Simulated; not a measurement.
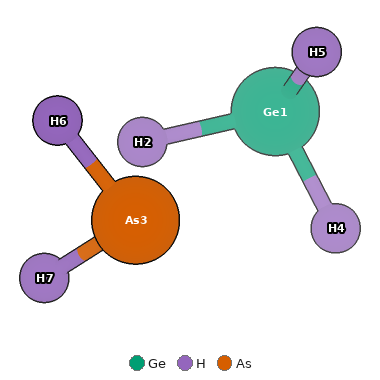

The system is the reacting system AsGeH₅; the picture shows the reference structure. 
- Coordinates scanned: (1) distance Ge1–H2 (bond that forms); (2) distance H2–As3 (bond that breaks).
- Relaxed at each point: all other coordinates.
- Grid: 8 × 8 points.
- Points are written as (first, second).
- Energies are in kJ/mol, from a guessed transition structure relaxed with its forming and breaking bonds held.
- Energies and slopes of some neighbouring points disagree (a jump in structure or state, or too coarse a mesh). The reference is spin-restricted, so regions where a bond is pulled apart into radicals lie too high.
- Level of theory: RKS r2SCAN-D4/def2-SVP.

Its coordinates:

```xyz
7

Ge   -1.5721    0.4093    0.2231
H    -0.4707   -0.5296   -0.5946
As    1.3649   -0.0602   -0.0338
H    -1.0609    1.8637   -0.0516
H    -1.1139    0.2209    1.7096
H     1.3544   -1.5558    0.2766
H     1.4982   -0.3483   -1.5294
```

Range: distance Ge1–H2 (bond that forms) from 1.359 to 3.159 Å; distance H2–As3 (bond that breaks) from 1.350 to 3.150 Å.

### What landscape does the calculation give?

The lowest grid point is at (1.517 Å, 3.150 Å), −172 kJ/mol from a guessed transition structure relaxed with its forming and breaking bonds held. It lies at the edge of the scanned range, so the true minimum may lie outside. Some other grid points that lie below all their computed neighbours, which need not make them true minima: (1.735 Å, 1.726 Å) (165 kJ/mol higher). The highest grid point, (3.159 Å, 2.835 Å), lies 457 kJ/mol above the lowest.

```
second ↓, first →  1.359  1.517  1.735  1.983  2.253  2.541  2.844  3.159
            3.150   −142   −172   −142    −68     22    109    186    248
            2.835   −125   −150   −114    −36     56    146    223    285
            2.532    −87   −109    −71      9    103    172    217    239
            2.244    −31    −53    −15     64    106    155    181    157
            1.974     35     −3      2     34     69     95    112     67
            1.726     65      8     −7      6     26     42      5    −12
            1.508    110     39      7      7     17     26    −33    −48
            1.350    187    107     64     52     49     44     −8    −20
```

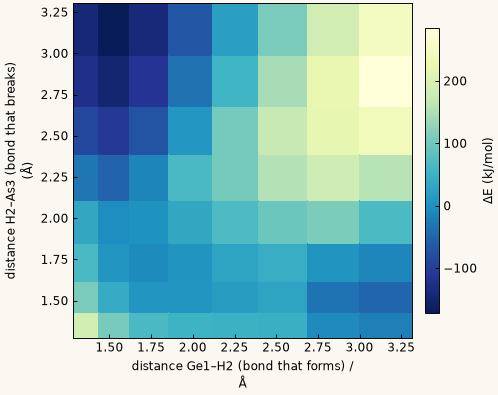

In the figure: one coloured cell a grid point.

The whole map (64 points run) took 20 min on 1 thread of Arm Neoverse V2, on a shared host.
